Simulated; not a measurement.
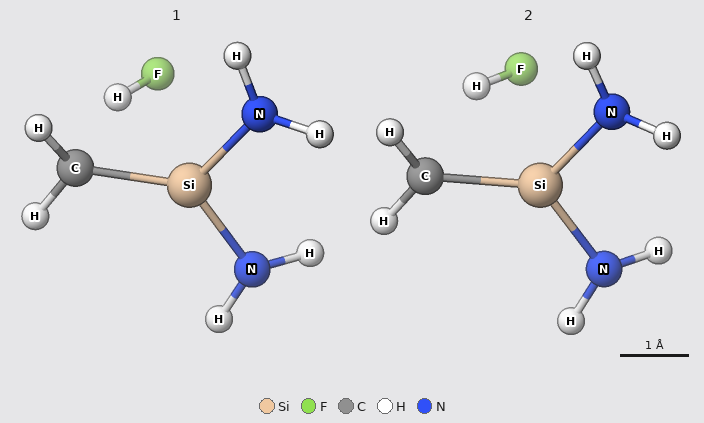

Two geometries of CH$_{7}$FN$_{2}$Si, drawn at one scale. One is the start of a relaxation, the other its converged end. Style: ball-and-stick. Shown from a free direction.

Computed with RKS B3LYP/cc-pVDZ. Set-up: no spin polarisation; force threshold 0.03 eV/Å; at most 50 steps.

Question: Which geometry has the lower energy?

Answer: Structure 1 is the relaxed one. The run was meant to prepare an end point of a later path (reaction) calculation, from a guessed geometry; whether the relaxed structure still is that end point isn't judged here. After 8 accepted moves (11 points after the start) the energy has fallen by 2.52 kcal/mol. The largest force component goes from 1.2 to 0.015 eV/Å. The line search rejected the trial steps at points 2, 4, 10 of the run, counted from 0. The largest move after the best rigid fit is that of an H atom, 0.28 Å. Largest moves by element: H 0.28 Å, F 0.21 Å, C 0.19 Å, N 0.07 Å, Si 0.02 Å. Among the contacts that change: F–H 0.921 → 0.970 Å, C–Si 1.716 → 1.725 Å, N–Si 1.723 → 1.716 Å. Bond angles that change, for instance: Si–N–H 119.6° → 122.6°, Si–N–H 119.8° → 121.8°.

Limits of the set-up: the start holds two separate molecules, 2.4 Å apart at their closest, whose relative position is a soft coordinate and is computed without a dispersion correction.

Time and hardware: the B3LYP/cc-pVDZ relaxation behind this (12 atoms in its input) took 27 s of wall time on 2 threads of Intel Xeon Platinum 8488C (Sapphire Rapids), with a peak memory of 0.26 GiB. Command: `dft run input.yaml --threads 2 --pin off --max-ram 3072MiB --backend cpu --events-out ev --progress --plain --runs-dir out`. The host was shared, and the program was a development build.
